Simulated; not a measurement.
Below: the vibrational modes at Γ of AlIn (hypothetical), space group Fm-3m.

Computed with an electronic-structure code: DFT PBE, scalar-relativistic, plane waves, PAW. Run with cutoff 420 eV, 12×12×12 k-mesh, Methfessel-Paxton occupations, smearing width 0.15 eV, 4×4×4 q-mesh. The program's warnings: vibrations at or below zero. In a metal soft modes also hang on the k-mesh and the smearing, which were not converged here.

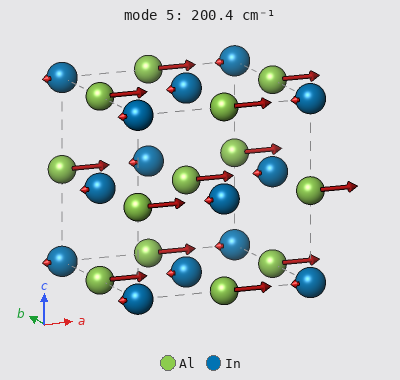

Displacement patterns of mode 5 at Γ; arrows are exaggerated. Some periodic images of atoms are drawn too.

Question: Describe the result.

The highest mode in this list at Γ, 200.4 cm⁻¹, is mostly motion of Al (81 % of the kinetic energy). 2 atoms give 6 modes, of which three are translations at zero and 3 are optical. In the optical mode the centre of mass rests, so Al takes the share M(In)/(M(Al) + M(In)) = 81 % of the kinetic energy.

No LO-TO term. Modes at Γ, with each element's share of the kinetic energy:

```
mode  frequency (cm⁻¹)  symmetry  Al %  In %
   1               0.0       T1u    19    81
   2               0.0       T1u    19    81
   3               0.0       T1u    19    81
   4             200.4       T1u    81    19
   5             200.4       T1u    81    19
   6             200.4       T1u    81    19
```

Wall times in the study that this comes from, which may hold more runs than are used here (PBE, AlIn, 2 atoms, cutoff 420 eV), all on 4 threads of Arm Neoverse V2, shared host:

| run | k-mesh | q-mesh | runs | wall time |
| --- | --- | --- | --- | --- |
| SCF | 6×6×6 | – | 1 | 0.26 s |
| cell relaxation | 6×6×6 | – | 1 | 1.6 s |
| cell relaxation | 12×12×12 | – | 2 | 1.9 to 2 s each |
| DFPT phonons | 12×12×12 | 4×4×4 | 1 | 2.9 min |

[Logs are printed without paths, hosts, clocks, repeated set-up lines and the standing remarks that a program may print on its own settings, such as how far it seeks lower states.]

[Hosts, paths, dates, database ids (printed as entryN), source tags and the programs' standing remarks are cut or masked in the printed files.]

[A step with changed settings may run another functional than the one named; its input shows which.]
